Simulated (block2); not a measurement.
# DMRG/ANO-RCC-MB run of C2H3N (isocyanomethane)

What is the vertical ionisation energy of C2H3N (isocyanomethane) at DMRG/ANO-RCC-MB? 

The calculation is run with block2 0.5.4.

4 further runs of the same task are left out: 1 that didn't finish, 3 set aside as unsound or not needed. Runs told in other sessions of the task aren't counted.

### Step 1. The structure to begin with

C2H3N has 6 atoms, charge 0, and is taken as a singlet. SMILES: `[C-]#[N+]C`. The shape is that of a GFN2-xTB optimisation.

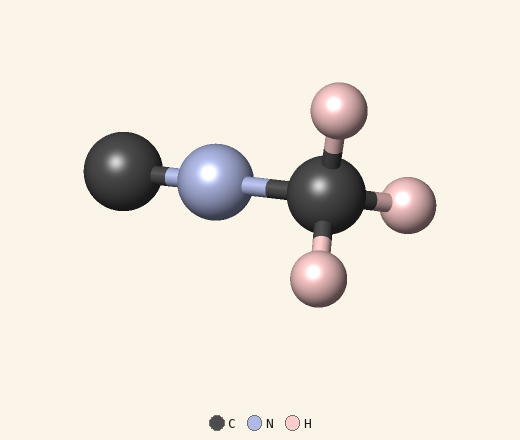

Viewed from a chosen angle; carbon dark grey, nitrogen light blue, hydrogen pink.

### Step 2. A single-point energy at DMRG/ANO-RCC-MB

The input, integrals.py:

```python
from pyscf import ao2mo, cc, dft, gto, mcscf, mp, scf
from pyscf.tools import fcidump

mol = gto.M(atom="""
C      0.795140    -1.710370     0.877810
N      0.349100    -0.756470     0.387710
C     -0.182290     0.392490    -0.201380
H     -1.130340     0.148150    -0.683830
H      0.517240     0.775730    -0.946310
H     -0.348860     1.150470     0.566000
""", basis="ano-rcc-mb", spin=0, verbose=3)
print("nao                      = %d" % (mol.nao))
mf = scf.RHF(mol)
mf.conv_tol = 1e-10
mf.max_cycle = 200
mf.kernel()
if not mf.converged:
    mf = mf.newton().run(mf.mo_coeff, mf.mo_occ)
print(f"E(HF)                    = {mf.e_tot:.10f}")
# single-reference ladder for comparison
ref = mf
pt = mp.MP2(ref, frozen=3).run()
mycc = cc.CCSD(ref, frozen=3)
mycc.max_cycle = 150
mycc.kernel()
print(f"MP2 total energy         = {pt.e_tot:.10f}")
if mycc.converged:
    print(f"CCSD total energy        = {mycc.e_tot:.10f}")
    print(f"CCSD(T) total energy     = {mycc.e_tot + mycc.ccsd_t():.10f}")
    print("T1                       = %.4f" % (mycc.get_t1_diagnostic()))
# a few density functionals on the same geometry and basis
ks = dft.RKS(mol, xc="m06l").set(conv_tol=1e-9, verbose=3).run()
if ks.converged:
    print(f"E(M06-L)                 = {ks.e_tot:.8f}")
ks = dft.RKS(mol, xc="bhandhlyp").set(conv_tol=1e-9, verbose=3).run()
if ks.converged:
    print(f"E(BHLYP)                 = {ks.e_tot:.8f}")
ks = dft.RKS(mol, xc="camb3lyp").set(conv_tol=1e-9, verbose=3).run()
if ks.converged:
    print("E(CAM-B3LYP)             = %.8f" % (ks.e_tot))
ks = dft.RKS(mol, xc="lda,vwn5").set(conv_tol=1e-9, verbose=3).run()
if ks.converged:
    print("E(SVWN5)                 = %.8f" % (ks.e_tot))
ks = dft.RKS(mol, xc="revpbe").set(conv_tol=1e-9, verbose=3).run()
if ks.converged:
    print(f"E(revPBE)                = {ks.e_tot:.8f}")
# rotate to MP2 natural orbitals
occ_no, mo = mcscf.addons.make_natural_orbitals(mp.MP2(mf, frozen=3).run())
mf.mo_coeff = mo
# FCIDUMP for the DMRG program
cas = mcscf.CASCI(mf, 15, 16)
h1, ecore = cas.get_h1eff()
fcidump.from_integrals("FCIDUMP", h1, cas.get_h2eff(), 15, 16, nuc=ecore, ms=0)
```

The input, block.conf:

```
sym c1
orbitals FCIDUMP
nelec 16
spin 0
irrep 1
occ 2 2 2 2 2 2 2 2 0 0 0 0 0 0 0
cbias 0.2
schedule
0 75 1E-08 1E-04
3 112 1E-08 1E-04
5 150 1E-08 1E-05
7 150 1E-09 0.0
end
maxiter 13
sweep_tol 1E-06
fiedler
mem 2g
num_thrds 1
prefix ./tmp
outputlevel 2
onepdm
```

Launch:

```
$ python integrals.py && block2main block.conf
```

Log:

```text
$ python integrals.py
[... 1 line left out ...]
converged SCF energy = -131.707373956616
[... 123 lines left out ...]
 <-- Site =    4-   5 .. Mmps =   75 Ndav =   5 E =   -131.9083011784 Error = 2.23e-06 FLOPS = 1.02e+10 Tdav = 0.03 T = 0.05
[... 59 lines left out ...]
 --> Site =    0-   1 .. Mmps =    3 Ndav =   1 E =   -131.9087613891 Error = 0.00e+00 FLOPS = 1.24e+09 Tdav = 0.00 T = 0.00
[... 50 lines left out ...]
 --> Site =    5-   6 .. Mmps =  150 Ndav =   4 E =   -131.9089644534 Error = 1.33e-06 FLOPS = 1.87e+10 Tdav = 0.12 T = 0.18
[... 50 lines left out ...]
 --> Site =   10-  11 .. Mmps =  126 Ndav =   4 E =   -131.9089832459 Error = 2.40e-18 FLOPS = 8.22e+09 Tdav = 0.03 T = 0.05
[... 82 lines left out ...]
 --> Site =    8-   9 .. Nterms =           13 Error =  0.000000000000/ 0.000000000000 FLOPS = 1.27e+10 Tmult = 0.00 T = 0.01
 --> Site =    9-  10 .. Nterms =           11 Error =  0.000000000000/ 0.000000000000 FLOPS = 1.13e+10 Tmult = 0.00 T = 0.01
 --> Site =   10-  11 .. Nterms =            9 Error =  0.000000000000/ 0.000000000000 FLOPS = 7.51e+09 Tmult = 0.00 T = 0.00
 --> Site =   11-  12 .. Nterms =            7 Error =  0.000000000000/ 0.000000000000 FLOPS = 4.16e+09 Tmult = 0.00 T = 0.00
 --> Site =   12-  13 .. Nterms =            5 Error =  0.000000000000/ 0.000000000000 FLOPS = 1.77e+09 Tmult = 0.00 T = 0.00
 --> Site =   13-  14 .. Nterms =            4 Error =  0.000000000000/ 0.000000000000 FLOPS = 1.84e+08 Tmult = 0.00 T = 0.00
[... 7 lines left out ...]
NPDM Sorting | Nsites =    15 | Nmaxops =  2 | DotSite = 2 | SymbolFree = T | Compressed = T | LowMem = F | Mem = 1.76 KB
 Site =     0 ..  T = 0.000
 Site =     1 ..  T = 0.000
 Site =     2 ..  T = 0.000
 Site =     3 ..  T = 0.000
 Site =     4 ..  T = 0.000
 Site =     5 ..  T = 0.000
 Site =     6 ..  T = 0.000
 Site =     7 ..  T = 0.000
 Site =     8 ..  T = 0.000
 Site =     9 ..  T = 0.000
 Site =    10 ..  T = 0.000
 Site =    11 ..  T = 0.000
 Site =    12 ..  T = 0.000
 Site =    13 ..  T = 0.000
Ttotal =      0.000

DMRG OCC =   1.987 1.983 1.977 1.977 1.972 1.974 1.944 1.944 0.068 0.068 0.026 0.017 0.022 0.022 0.020
```

Wall time 26 s (1 thread of Intel Xeon 6975P-C (Granite Rapids), shared host); peak memory 0.26 GiB.

### Step 3. The doublet cation: the energy at DMRG/ANO-RCC-MB

The input, prepare.py:

```python
from pyscf import ao2mo, cc, dft, gto, mcscf, mp, scf
from pyscf.tools import fcidump

mol = gto.M(atom="""
C      1.50259683    -3.23213087     1.65882049
N      0.65970339    -1.42952112     0.73266572
C     -0.34447818     0.74169861    -0.38055305
H     -2.13603303     0.27996293    -1.29225142
H      0.97744194     1.46591725    -1.78826673
H     -0.65924986     2.17407321     1.06958499
""", basis="ano-rcc-mb", unit="bohr", charge=1, spin=1, verbose=3, max_memory=2000)
print("basis functions: %d" % (mol.nao))
mf = scf.ROHF(mol)
mf.conv_tol = 1e-10
mf.max_cycle = 200
mf.kernel()
if not mf.converged:
    mf = mf.newton().run(mf.mo_coeff, mf.mo_occ)
print("SCF energy: %.10f" % (mf.e_tot))
# MP2, CCSD and CCSD(T) with the same frozen core
ref = scf.UHF(mol).run(mf.make_rdm1(), conv_tol=1e-10)
pt = mp.MP2(ref, frozen=3).run()
mycc = cc.CCSD(ref, frozen=3)
mycc.max_cycle = 150
mycc.kernel()
print("MP2 total energy: %.10f" % (pt.e_tot))
if mycc.converged:
    print(f"E(CCSD): {mycc.e_tot:.10f}")
    print("CCSD(T) total energy: %.10f" % (mycc.e_tot + mycc.ccsd_t()))
# a few density functionals on the same geometry and basis
ks = dft.UKS(mol, xc="m06l").set(conv_tol=1e-9, verbose=3).run(mf.make_rdm1())
if ks.converged:
    print(f"E(M06-L): {ks.e_tot:.8f}")
ks = dft.UKS(mol, xc="bhandhlyp").set(conv_tol=1e-9, verbose=3).run(mf.make_rdm1())
if ks.converged:
    print(f"E(BHLYP): {ks.e_tot:.8f}")
ks = dft.UKS(mol, xc="camb3lyp").set(conv_tol=1e-9, verbose=3).run(mf.make_rdm1())
if ks.converged:
    print(f"E(CAM-B3LYP): {ks.e_tot:.8f}")
ks = dft.UKS(mol, xc="lda,vwn5").set(conv_tol=1e-9, verbose=3).run(mf.make_rdm1())
if ks.converged:
    print(f"E(SVWN5): {ks.e_tot:.8f}")
ks = dft.UKS(mol, xc="revpbe").set(conv_tol=1e-9, verbose=3).run(mf.make_rdm1())
if ks.converged:
    print(f"E(revPBE): {ks.e_tot:.8f}")
# rotate to MP2 natural orbitals
occ_no, mo = mcscf.addons.make_natural_orbitals(mp.MP2(mf.to_uhf(), frozen=3).run())
mf.mo_coeff = mo
# write the integrals of the correlated orbitals
cas = mcscf.CASCI(mf, 15, 15)
h1, ecore = cas.get_h1eff()
fcidump.from_integrals("FCIDUMP", h1, cas.get_h2eff(), 15, 15, nuc=ecore, ms=1)
```

The input, dmrg.conf:

```
sym c1
orbitals FCIDUMP
nelec 15
spin 1
irrep 1
occ 2 2 2 2 2 2 2 1 0 0 0 0 0 0 0
cbias 0.2
schedule
0 150 1E-09 1E-04
4 225 1E-09 1E-04
7 300 1E-09 1E-05
9 300 1E-10 0.0
end
maxiter 15
sweep_tol 1E-06
gaopt default
mem 2g
num_thrds 1
prefix ./tmp
outputlevel 1
```

Launch:

```
$ python prepare.py && block2main dmrg.conf
```

Log:

```text
$ python prepare.py
basis functions: 18
converged SCF energy = -131.28559489747
SCF energy: -131.2855948975
converged SCF energy = -131.307576626256  <S^2> = 1.2110599  2S+1 = 2.4174862
E(UMP2) = -131.452678065555  E_corr = -0.145101439299153
E(SCS-UMP2) = -131.453948602265  E_corr = -0.14637197600864
E(UCCSD) = -131.5043906630105  E_corr = -0.1968140367542111
MP2 total energy: -131.4526780656
E(CCSD): -131.5043906630
UCCSD(T) correction = -0.00195258398000192
CCSD(T) total energy: -131.5063432470

WARN: HOMO -0.679934106844412 >= LUMO -0.679890239122344

WARN: HOMO -0.587576394555239 >= LUMO -0.61197203143963

WARN: HOMO -0.64351883807721 >= LUMO -0.650729946869066

WARN: HOMO -0.642685419379606 >= LUMO -0.653372516445691

WARN: HOMO -0.641703980873551 >= LUMO -0.64355491119128

WARN: HOMO -0.659136185012527 >= LUMO -0.672568855396235

[... 2 lines left out ...]
WARN: HOMO -0.659658550539993 >= LUMO -0.660173169786141
[... 3 lines left out ...]
SCF not converged.
[... 1 line left out ...]
converged SCF energy = -132.002581790567  <S^2> = 0.81154095  2S+1 = 2.0606222
[... 3 lines left out ...]
converged SCF energy = -130.914053834293  <S^2> = 0.7757163  2S+1 = 2.0255531
[... 40 lines left out ...]
integral sym error =            0
[... 30 lines left out ...]
Sweep =    5 | Direction = backward | Bond dimension =  225 | Noise =  1.00e-04 | Dav threshold =  1.00e-09
Time elapsed =     40.817 | E =    -131.5086747681 | DE = -1.07e-04 | DW = 5.76315e-06

Sweep =    6 | Direction =  forward | Bond dimension =  225 | Noise =  1.00e-04 | Dav threshold =  1.00e-09
Time elapsed =     48.044 | E =    -131.5086766990 | DE = -1.93e-06 | DW = 1.86024e-05

Sweep =    7 | Direction = backward | Bond dimension =  300 | Noise =  1.00e-05 | Dav threshold =  1.00e-09
Time elapsed =     59.528 | E =    -131.5087298340 | DE = -5.31e-05 | DW = 2.52364e-06

Sweep =    8 | Direction =  forward | Bond dimension =  300 | Noise =  1.00e-05 | Dav threshold =  1.00e-09
Time elapsed =     72.933 | E =    -131.5087349700 | DE = -5.14e-06 | DW = 1.00822e-05

Sweep =    9 | Direction = backward | Bond dimension =  300 | Noise =  0.00e+00 | Dav threshold =  1.00e-10
Time elapsed =     88.163 | E =    -131.5087460679 | DE = -1.11e-05 | DW = 3.22547e-06

Sweep =   10 | Direction =  forward | Bond dimension =  300 | Noise =  0.00e+00 | Dav threshold =  1.00e-10
Time elapsed =    102.060 | E =    -131.5087462423 | DE = -1.74e-07 | DW = 1.05062e-05

Final canonical form =  LLLLLLLLLLLLLLC 13
DMRG Energy = -131.508746242299623
```

It took 2.2 min on 1 thread of Intel Xeon 6975P-C (Granite Rapids), shared host; peak memory 0.5 GiB.

### Step 4. Results

Level: DMRG/ANO-RCC-MB, 3 core orbitals frozen.

| quantity | value |
| --- | --- |
| run 1, DMRG/ANO-RCC-MB: total energy | -131.90903 Eh |
| run 1, DMRG/ANO-RCC-MB: T1 diagnostic of the CCSD step | 0.014 |
| doublet cation: total energy | -131.50875 Eh |
| vertical ionisation energy (to the doublet cation) | 10.892 eV |

**Reading.** Removing an electron at fixed nuclei costs 10.89 eV (251 kcal/mol). In a minimal basis such a difference can be off by several eV, whatever the method. The basis (run 1, DMRG/ANO-RCC-MB) was made for a relativistic Hamiltonian, but the run is non-relativistic. The basis (doublet cation) was made for a relativistic Hamiltonian, but the run is non-relativistic.
